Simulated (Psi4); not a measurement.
## Single-point calculation of COS

COS, SMILES O=C=S, computed with PBE0/def2-SVP, RKS (Psi4 1.11).

The geometry comes from this level: GFN2-xTB.

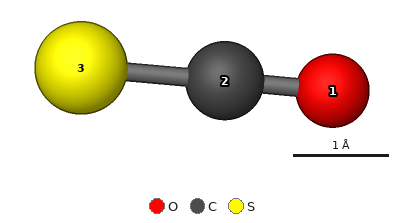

*The input geometry (ball-and-stick view, seen at a tilt; atoms are numbered from 1 in the order of the input).*

**Input file (job.inp)**
```
memory 1600 MB

molecule geom {
  O      0.917690     0.682680     0.579560
  C      0.092740     0.066300     0.058350
  S     -1.010430    -0.748980    -0.637910
  symmetry c1
}

set puream true
set scf_type df
set dft_radial_points 99
set dft_spherical_points 590
set df_basis_scf def2-universal-jfit

energy('pbe0/def2-SVP')
```

Launched with:
```bash
psi4 -i job.inp -o job.out -n 1
```

**Output**
```
Psi4 1.11 release

   => Loading Basis Set <=

    Name: DEF2-SVP
    Role: ORBITAL
    Keyword: BASIS

         ---------------------------------------------------------
                                   SCF
                              RKS Reference
                        1 Threads,   1525 MiB Core
         ---------------------------------------------------------

  ==> Geometry <==

    Molecular point group: c1
    Full point group: Cs

    Geometry (in Angstrom), charge = 0, multiplicity = 1:

       Center              X                  Y                   Z               Mass
    ------------   -----------------  -----------------  -----------------  -----------------
         O            1.409654044149     0.888866773030     0.000000000000    15.994914619570
         C            0.434820839922     0.270945341992     0.000000000000    12.000000000000
         S           -0.868418752320    -0.546373494273    -0.000000000000    31.972071174400

  Running in c1 symmetry.

  Rotational constants: A = 183033.19765  B =      0.20754  C =      0.20754 [cm^-1]
  Rotational constants: A = 5487197221.78253  B =   6221.80340  C =   6221.79635 [MHz]
  Nuclear repulsion =   80.187879623294720

  Charge       = 0
  Multiplicity = 1
  Electrons    = 30
  Nalpha       = 15
  Nbeta        = 15

  ==> Algorithm <==

  SCF Algorithm Type is DF.
  DIIS enabled.
  MOM disabled.
  Fractional occupation disabled.
  Guess Type is SAD.
  Energy threshold   = 1.00e-06
  Density threshold  = 1.00e-06
  Integral threshold = 1.00e-12

  ==> Primary Basis <==

  Basis Set: DEF2-SVP
    Blend: DEF2-SVP
    Number of shells: 20
    Number of basis functions: 46
    Number of Cartesian functions: 49
    Spherical Harmonics?: true
    Max angular momentum: 2

  ==> DFT Potential <==

   => LibXC <=

    Version 7.1.2

   => Composite Functional: PBE0 <=

    PBE0 Hyb-GGA Exchange-Correlation Functional

    Deriv               =              1
    GGA                 =           TRUE
    Meta                =          FALSE

    Exchange Hybrid     =           TRUE
    MP2 Hybrid          =          FALSE

   => Exchange Functionals <=

    0.7500   Perdew, Burke & Ernzerhof

   => Exact (HF) Exchange <=

    0.2500               HF

   => Correlation Functionals <=

    1.0000   Perdew, Burke & Ernzerhof

   => LibXC Density Thresholds  <==

    XC_HYB_GGA_XC_PBEH:  1.00E-15

   => Molecular Quadrature <=

    Radial Scheme          =       TREUTLER
    Pruning Scheme         =           NONE
    Nuclear Scheme         =       TREUTLER

    Blocking Scheme        =         OCTREE
    BS radius alpha        =              1
    Pruning alpha          =              1
    Radial Points          =             99
    Spherical Points       =            590
    Total Points           =         162315
    Total Blocks           =           1267
    Max Points             =            256
    Max Functions          =             45
    Weights Tolerance      =       1.00E-15

   => Loading Basis Set <=

    Name: DEF2-UNIVERSAL-JFIT
    Role: JKFIT
    Keyword: DF_BASIS_SCF

  ==> Integral Setup <==

  DFHelper Memory: AOs need 0.003 GiB; user supplied 0.931 GiB.
  SCF_SUBTYPE=INCORE selected. In-core MEM_DF algorithm will be used.
  Using in-core AOs.

  ==> MemDFJK: Density-Fitted J/K Matrices <==

    J tasked:                   Yes
    K tasked:                   Yes
    wK tasked:                   No
    Memory [MiB]:               952
    Algorithm:                 Core
    Schwarz Cutoff:           1E-12
    Mask sparsity (%):       0.7561
    Fitting Condition:        1E-10

   => Auxiliary Basis Set <=

  Basis Set: DEF2-UNIVERSAL-JFIT
    Blend: DEF2-UNIVERSAL-JFIT
    Number of shells: 47
    Number of basis functions: 149
    Number of Cartesian functions: 185
    Spherical Harmonics?: true
    Max angular momentum: 4

  Cached 100.0% of DFT collocation blocks in 0.187 [GiB].

  Minimum eigenvalue in the overlap matrix is 4.1764710796E-03.
  Reciprocal condition number of the overlap matrix is 1.1463562155E-03.
    Using symmetric orthogonalization.

  ==> Pre-Iterations <==

  SCF Guess: Superposition of Atomic Densities via on-the-fly atomic UHF (no occupation information).

   -------------------------
    Irrep   Nso     Nmo
   -------------------------
     A         46      46
   -------------------------
    Total      46      46
   -------------------------

  ==> Iterations <==

                           Total Energy        Delta E     RMS |[F,P]|

   @DF-RKS iter SAD:  -510.26148832821531   -5.10261e+02   0.00000e+00
   @DF-RKS iter   1:  -510.39942566769065   -1.37937e-01   1.01391e-02 DIIS/ADIIS
   @DF-RKS iter   2:  -510.03684789631870    3.62578e-01   2.17879e-02 DIIS/ADIIS
   @DF-RKS iter   3:  -510.49177730521791   -4.54929e-01   2.20074e-03 DIIS/ADIIS
   @DF-RKS iter   4:  -510.49522286762499   -3.44556e-03   1.26390e-03 DIIS/ADIIS
   @DF-RKS iter   5:  -510.49681767739196   -1.59481e-03   4.60492e-04 DIIS/ADIIS
   @DF-RKS iter   6:  -510.49708368398541   -2.66007e-04   4.25070e-05 DIIS
   @DF-RKS iter   7:  -510.49708609897652   -2.41499e-06   5.57290e-06 DIIS
   @DF-RKS iter   8:  -510.49708613012820   -3.11517e-08   8.94425e-07 DIIS
  Energy and wave function converged.

  ==> Post-Iterations <==

   Electrons on quadrature grid:
      Ntotal   =   29.9999999121 ; deviation = -8.791e-08

    Orbital Energies [Eh]
    ---------------------

    Doubly Occupied:

       1A    -89.023261     2A    -19.296293     3A    -10.391588
       4A     -7.957833     5A     -5.888649     6A     -5.867561
       7A     -5.867561     8A     -1.161138     9A     -0.854216
      10A     -0.560643    11A     -0.497725    12A     -0.497725
      13A     -0.484516    14A     -0.316991    15A     -0.316990

    Virtual:

      16A     -0.018236    17A     -0.018229    18A      0.087796
      19A      0.181941    20A      0.409004    21A      0.468496
      22A      0.468497    23A      0.528253    24A      0.636833
      25A      0.636905    26A      0.643204    27A      0.647274
      28A      0.647274    29A      0.781036    30A      0.781038
      31A      0.856301    32A      0.962552    33A      1.053293
      34A      1.053299    35A      1.305133    36A      1.459006
      37A      1.582430    38A      1.582430    39A      1.761105
      40A      1.761130    41A      2.619871    42A      2.619872
      43A      2.801309    44A      3.183137    45A      3.183148
      46A      3.664968

    Final Occupation by Irrep:
              A
    DOCC [    15 ]
    NA   [    15 ]
    NB   [    15 ]

  @DF-RKS Final Energy:  -510.49708613012820

   => Energetics <=

    Nuclear Repulsion Energy =             80.1878796232947195
    One-Electron Energy =                -862.2806488377708547
    Two-Electron Energy =                 301.3624114391543571
    DFT Exchange-Correlation Energy =     -29.7667283548064567
    Empirical Dispersion Energy =           0.0000000000000000
    VV10 Nonlocal Energy =                  0.0000000000000000
    Total Energy =                       -510.4970861301281957

Computation Completed

Properties will be evaluated at   0.000000,   0.000000,   0.000000 [a0]

Properties computed using the SCF density matrix

 Multipole Moments:

 ------------------------------------------------------------------------------------
     Multipole            Electronic (a.u.)      Nuclear  (a.u.)        Total (a.u.)
 ------------------------------------------------------------------------------------

 L = 1.  Multiply by 2.5417464519 to convert [e a0] to [Debye]
 Dipole X            :         -0.1985864           -0.0161433           -0.2147297
 Dipole Y            :         -0.1268543           -0.0101472           -0.1370016
 Dipole Z            :         -0.0000000           -0.0000000           -0.0000000
 Magnitude           :                                                    0.2547121

 ------------------------------------------------------------------------------------

	total time  =          6 seconds =       0.10 minutes

    Psi4 run time: 0:00:05.71
```

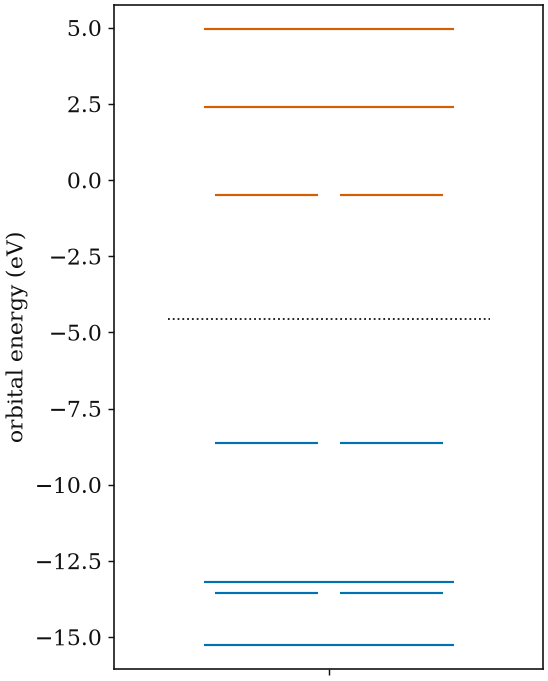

*Orbital energies near the frontier; the dotted line parts filled from empty levels, and levels within 0.02 eV of each other stand side by side.*

Highest filled −8.63 eV, lowest empty −0.50 eV, 8.13 eV apart.

**Results in brief**

| quantity | value |
| --- | --- |
| outcome | converged |
| total energy | −510.497086 hartree |
| basis functions | 46 |
| HOMO | −8.63 eV |
| LUMO | −0.50 eV |
| dipole moment | 0.65 D |
| hardware | 1 thread of Intel Xeon @ 2.50GHz (Skylake/Cascade Lake), 128 GiB of memory available, shared host |
| wall time | 7.5 s |
| peak memory | 0.4 GiB |

These settings are looser than, or depart from, a standard set-up, so the numbers are not reference values for this system. The record of the run, not the program, notes: Coulomb fitting set used for exchange.
